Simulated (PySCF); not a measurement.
C₆H₁₃Si (doublet)

Input

```
{"job": {"kind": "epr", "basis": "pcH-1"}, "charge": 0, "multiplicity": 2}
C     -2.414330    -1.232852    -0.470913
C     -1.415593    -0.429375     0.238986
C     -1.117958     0.915593    -0.435893
C      0.034929     1.589366     0.308676
Si     1.218786     0.158354     0.752425
C      2.770072     0.110410    -0.342013
C     -0.058707    -1.188899     0.315449
H     -3.063855    -1.904191     0.056506
H     -2.391722    -1.290099    -1.542949
H     -1.742726    -0.242545     1.267554
H     -2.011248     1.542706    -0.445081
H     -0.829999     0.727611    -1.472213
H      0.480604     2.373257    -0.301205
H     -0.345910     2.070309     1.209718
H      1.581159     0.143941     2.178911
H      2.517617     0.156477    -1.397447
H      3.420601     0.950315    -0.120962
H      3.340127    -0.797824    -0.176216
H      0.151303    -1.636407    -0.657212
H     -0.128299    -2.005471     1.030844
```

Command:

```sh
OMP_NUM_THREADS=1 python probes_run.py task.json out
```

Geometry: GFN2-xTB.

All numbers below come from UKS B3LYP, pcH-1 on C H Si, non-relativistic, mean-field spin-orbit, GIAO in PySCF.

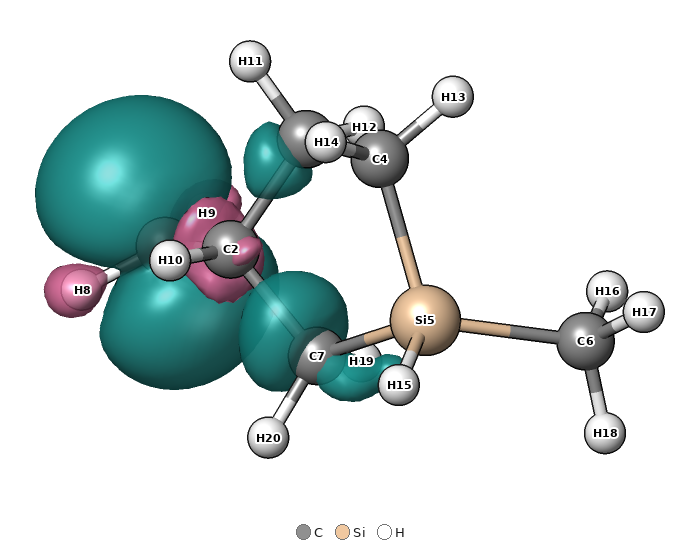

Figure 1. Isosurfaces of the spin density (α minus β) at +0.015 (teal) and −0.015 e/Å³ (pink), seen at a tilt.

Where is the unpaired spin?

The unpaired spin (1 electron) lies mostly on C1 (about 0.7), in electrons by Hirshfeld's partition.

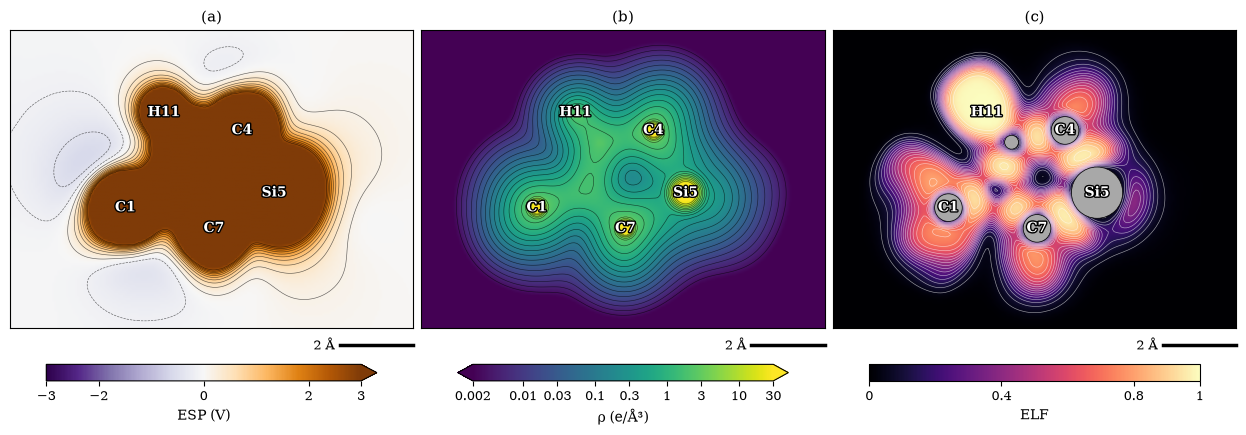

Figure 2. (a) electrostatic potential; (b) total electron density; (c) ELF on the plane of atoms C4, Si5 and C7. Grey discs cover the atomic cores in the ELF map.

Interpret the plot.

The section cuts through C, Si and H sites. C–Si (1.91 Å): the density is about 0.92 e/Å³ at the midpoint; the ELF peaks at about 0.95 between the atoms: a shared electron pair. Outside the dense part of the molecule the potential is most negative (−0.6 V) near C1.

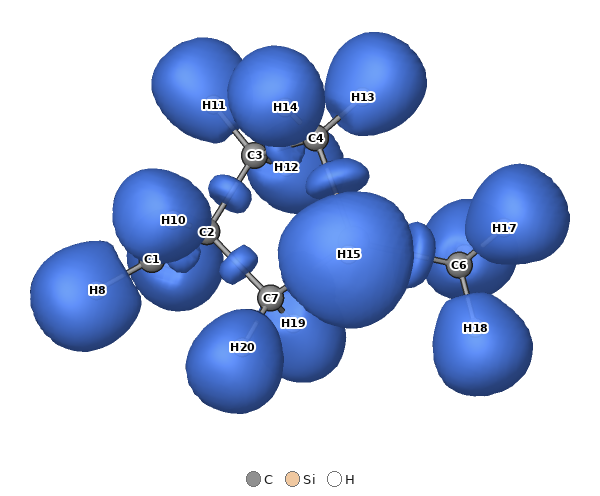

Figure 3. Isosurface of the electron localisation function at 0.85 (blue), seen at a tilt. Only the valence region is drawn (cores and ρ < 0.01 e/Å³ removed).

Identify the bonds, lone pairs and shells in this picture.

At this value the surface marks out four regions between bonded C–C atoms (shared pairs), three regions between bonded C–Si atoms (shared pairs) and 13 regions around hydrogen nuclei.


C–C (1.47 Å): the ELF peaks at about 0.95 between the atoms; a covalent bond. C–Si (1.90 Å): the ELF peaks at about 0.95 between the atoms: localised, covalent bonding.

The PySCF run behind this (20 atoms in its input) needed 2.2 min (wall time) on one thread of Arm Neoverse V1, with a peak memory of 1.1 GiB. The host was shared, so the time is rough.
